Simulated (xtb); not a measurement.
**C3H5P (SMILES C#CPC): levels of theory compared**

We compute a comparison of 4 runs (GFN-FF, GFN2-xTB, GFN0-xTB, GFN1-xTB) of C3H5P. 

Program for the calculation: xtb 6.7.1.

2 further runs of the same task are left out: 2 set aside as unsound or not needed.

## 1. The structure to begin with

The species is C3H5P (9 atoms), meant as a singlet with charge 0. As SMILES, `C#CPC`. The coordinates come from a GFN2-xTB relaxation.

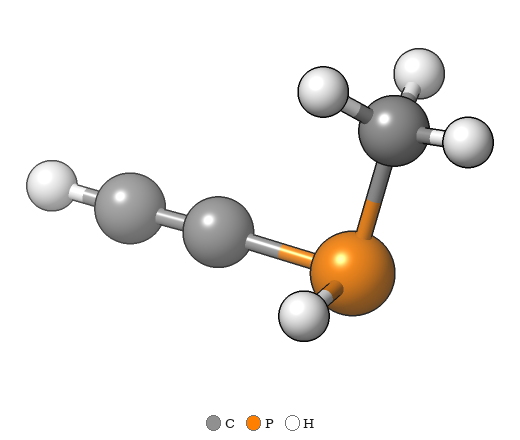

The structure, seen from a chosen angle (carbon grey, phosphorus orange, hydrogen white).

## 2. Energy and gradient at GFN-FF (run 1)

.CHRG

```
0
```

.UHF

```
0
```

coord

```
$coord
      3.568728889095      1.452953725441      2.230689409292  c
      2.207804825923      0.996962811569      0.469918195411  c
      0.480236100051      0.191278078335     -2.270581527783  p
     -2.157500316485     -1.497267803063     -0.682493487170  c
      4.690772672852      1.879351528202      3.812673634522  h
     -0.761861984404      2.539470658056     -2.403845014091  h
     -1.481110644698     -3.325785698513     -0.021089343551  h
     -3.663215195326     -1.812663093264     -2.049351290373  h
     -2.883835449746     -0.424281309501      0.914079423743  h
$end
```

Launch:

```console
$ xtb coord --grad --gfnff | tee run.log
```

The program printed:

```text
* xtb version 6.7.1
[...]
         ::                     SUMMARY                     ::
         :::::::::::::::::::::::::::::::::::::::::::::::::::::
         :: total energy              -1.453246581568 Eh    ::
         :: gradient norm              0.040168876899 Eh/a0 ::
         ::.................................................::
         :: bond energy               -1.522399173316 Eh    ::
         :: angle energy               0.003098789698 Eh    ::
         :: torsion energy             0.000157379708 Eh    ::
         :: repulsion energy           0.073450930453 Eh    ::
         :: electrostat energy        -0.003771169195 Eh    ::
         :: dispersion energy         -0.003904382138 Eh    ::
         :: HB energy                  0.000000000000 Eh    ::
         :: XB energy                  0.000000000000 Eh    ::
         :: bonded atm energy          0.000121043222 Eh    ::
         :: external energy            0.000000000000 Eh    ::
         :: add. restraining           0.000000000000 Eh    ::
         :: total charge               0.000000000000 e     ::
[...]
molecular dipole:
                 x           y           z       tot (Debye)
 q only:       -0.181      -0.065      -0.034       0.497
           -------------------------------------------------
          | TOTAL ENERGY               -1.453246581568 Eh   |
          | GRADIENT NORM               0.040168876899 Eh/α |
           -------------------------------------------------
########################################################################
[WARNING] Runtime exception occurred
-1- gfnff_setup: Could not read topology file.
########################################################################
[...]
```

Standard error:

```text
normal termination of xtb
```

It took 0.017 s on 1 thread of Intel Xeon 6975P-C (Granite Rapids), shared host.

## 3. Energy and forces at GFN2-xTB (run 2)

start.xyz

```xyz
9
C3H5P
C      1.888490     0.768870     1.180430
C      1.168320     0.527570     0.248670
P      0.254130     0.101220    -1.201540
C     -1.141700    -0.792320    -0.361160
H      2.482250     0.994510     2.017580
H     -0.403160     1.343830    -1.272060
H     -0.783770    -1.759930    -0.011160
H     -1.938490    -0.959220    -1.084470
H     -1.526060    -0.224520     0.483710
```

Launch:

```console
$ xtb start.xyz --gfn 2 --json --grad > start.out 2> xtb.err
```

The program printed, cut to the lines that bear on the results:

```text
* xtb version 6.7.1
[...]
          :  # basis functions                  27          :
[...]
          :  # electrons                        22          :
[...]
          :  Hamiltonian                  GFN2-xTB          :
[...]
          :  net charge                          0          :
          :  unpaired electrons                  0          :
[...]
   *** convergence criteria satisfied after 11 iterations ***
[...]
         ::                     SUMMARY                     ::
         :::::::::::::::::::::::::::::::::::::::::::::::::::::
         :: total energy             -11.397937948247 Eh    ::
         :: gradient norm              0.000556119653 Eh/a0 ::
         :: HOMO-LUMO gap              4.862905843344 eV    ::
         ::.................................................::
         :: SCC energy               -11.616124080441 Eh    ::
         :: -> isotropic ES            0.002901431768 Eh    ::
         :: -> anisotropic ES          0.001081697498 Eh    ::
         :: -> anisotropic XC          0.012564543017 Eh    ::
         :: -> dispersion             -0.004793279497 Eh    ::
         :: repulsion energy           0.218186132194 Eh    ::
         :: add. restraining           0.000000000000 Eh    ::
         :: total charge               0.000000000000 e     ::
         :::::::::::::::::::::::::::::::::::::::::::::::::::::
[...]
        11        2.0000           -0.3828877             -10.4189 (HOMO)
        12                         -0.2041792              -5.5560 (LUMO)
[...]
molecular dipole:
                 x           y           z       tot (Debye)
 q only:       -0.250      -0.087       0.069
   full:       -0.437       0.006       0.358       1.436
molecular quadrupole (traceless):
[...]
          | TOTAL ENERGY              -11.397937948247 Eh   |
          | GRADIENT NORM               0.000556119653 Eh/α |
          | HOMO-LUMO GAP               4.862905843344 eV   |
           -------------------------------------------------
[...]
```

Standard error:

```text
normal termination of xtb
```

It took 0.025 s on 1 thread of Intel Xeon 6975P-C (Granite Rapids), shared host.

Run 3 isn't shown in full; the table further down has it.

## 4. Energy and forces at GFN1-xTB (run 4)

.CHRG is that of step 2.

.UHF is that of step 2.

coord is that of step 2.

Launch:

```console
$ xtb coord --gfn1 --grad --json -P 1 | tee xtb.out
```

The program printed:

```text
* xtb version 6.7.1
[...]
[WARNING] Please study the warnings concerning your input carefully
-1- prog_main_parseArguments: The use of '--gfn1' is discouraged, please use '--gfn 1' next time
########################################################################
[...]
          :  # basis functions                  32          :
[...]
          :  # electrons                        22          :
[...]
          :  Hamiltonian                  GFN1-xTB          :
[...]
          :  net charge                          0          :
          :  unpaired electrons                  0          :
[...]
   *** convergence criteria satisfied after 11 iterations ***
[...]
         ::                     SUMMARY                     ::
         :::::::::::::::::::::::::::::::::::::::::::::::::::::
         :: total energy             -11.589751906220 Eh    ::
         :: gradient norm              0.012671093177 Eh/a0 ::
         :: HOMO-LUMO gap              4.925499788322 eV    ::
         ::.................................................::
         :: SCC energy               -11.799705927085 Eh    ::
         :: -> electrostatic           0.000836739116 Eh    ::
         :: repulsion energy           0.212810918101 Eh    ::
         :: dispersion energy         -0.002856897236 Eh    ::
         :: halogen bond corr.         0.000000000000 Eh    ::
         :: add. restraining           0.000000000000 Eh    ::
         :: total charge               0.000000000000 e     ::
         :::::::::::::::::::::::::::::::::::::::::::::::::::::
[...]
        11        2.0000           -0.4162977             -11.3280 (HOMO)
        12                         -0.2352889              -6.4025 (LUMO)
[...]
     #   Z sym  total        # sym  WBO       # sym  WBO       # sym  WBO
 ---------------------------------------------------------------------------
     1   6 c    3.987 --     2 c    2.844     5 h    0.980     3 p    0.101
     2   6 c    3.973 --     1 c    2.844     3 p    1.096
     3  15 p    3.239 --     2 c    1.096     4 c    1.018     6 h    0.962
                             1 c    0.101
     4   6 c    3.996 --     3 p    1.018     9 h    0.978     7 h    0.976
                             8 h    0.975
     5   1 h    0.994 --     1 c    0.980
     6   1 h    1.011 --     3 p    0.962
     7   1 h    1.006 --     4 c    0.976
     8   1 h    1.005 --     4 c    0.975
     9   1 h    1.002 --     4 c    0.978
 ---------------------------------------------------------------------------
[...]
          | TOTAL ENERGY              -11.589751906220 Eh   |
          | GRADIENT NORM               0.012671093177 Eh/α |
          | HOMO-LUMO GAP               4.925499788322 eV   |
           -------------------------------------------------
[...]
```

Standard error:

```text
normal termination of xtb
```

Wall time 0.025 s (1 thread of Intel Xeon 6975P-C (Granite Rapids), shared host).

## 5. Overview of the runs

| run | level | energy (Eh) | dipole moment (D) | dispersion energy (kJ/mol) | largest force (eV/Å) | wall time |
| --- | --- | --- | --- | --- | --- | --- |
| 1 | GFN-FF | -1.453247 | 0.50 | -10.25 | 1.596 | 0.017 s |
| 2 | GFN2-xTB | -11.397938 | 1.44 | -12.58 | 0.019 | 0.025 s |
| 3 | GFN0-xTB | -11.483538 | 0.85 | -5.45 | 0.561 | 0.025 s |
| 4 | GFN1-xTB | -11.589752 | 1.17 | -7.50 | 0.347 | 0.025 s |

## 6. What came out

| quantity | value |
| --- | --- |
| run 4: total energy | -11.58975 Eh |
| run 4: dipole moment | 1.17 D |
| run 4: HOMO energy | -11.33 eV |
| run 4: LUMO energy | -6.40 eV |
| run 4: HOMO–LUMO gap | 4.93 eV |
| run 4: dispersion energy | -7.50 kJ/mol |
| run 4: largest force on an atom | 0.347 eV/Å |

**Reading.** The dipole moment (its size) runs from 0.50 D (GFN-FF) to 1.44 D (GFN2-xTB). Over runs 2, 3, 4 the HOMO–LUMO gap runs from 4.21 eV (GFN0-xTB) to 4.93 eV (GFN1-xTB). Force-field and semi-empirical energies have zeros of their own, so their totals don't compare. All runs together took 0.092 s, the longest 0.025 s.
